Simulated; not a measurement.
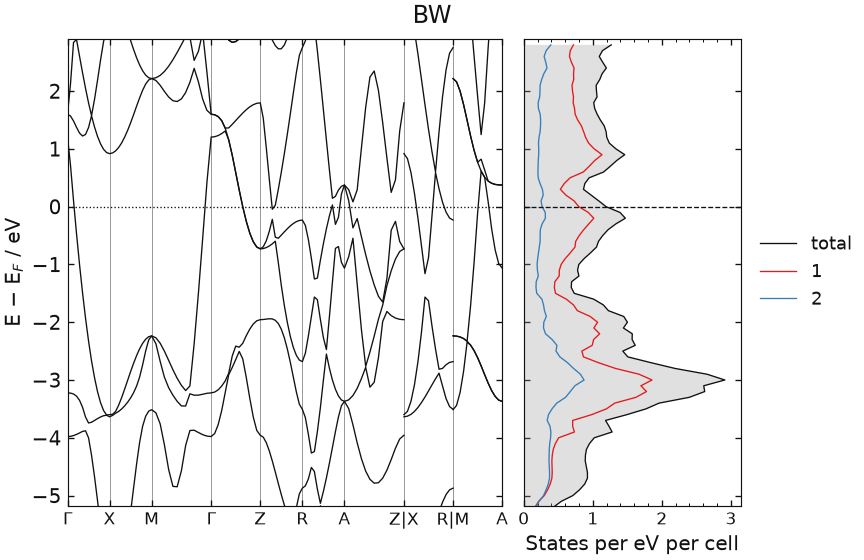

Band structure and density of states. Energies are counted from the Fermi level. The partial curves are projected on Löwdin-orthogonalised atomic shells.

Calculation on BW, space group P4/mmm (No. 123), 2 atoms in the cell.

DFT PBE, scalar-relativistic, plane waves, PAW, no spin polarisation, 18×18×20 k mesh, 420 eV cutoff, Gaussian smearing of 0.1 eV.

Assign each number in the legend. The candidates: B 2p, W 5d.

1 is W 5d; 2 is B 2p.

Is there a gap at the Fermi level?

A metal: bands cross the Fermi level along this path.

The structure is an invented one, so it need not be a known or stable phase. Spin-orbit coupling is left out, which matters for W.

Time and hardware: the PBE single point behind this took 64 s (wall time) on one thread of Intel Xeon Platinum 8259CL (Skylake/Cascade Lake). Shared host; development build.
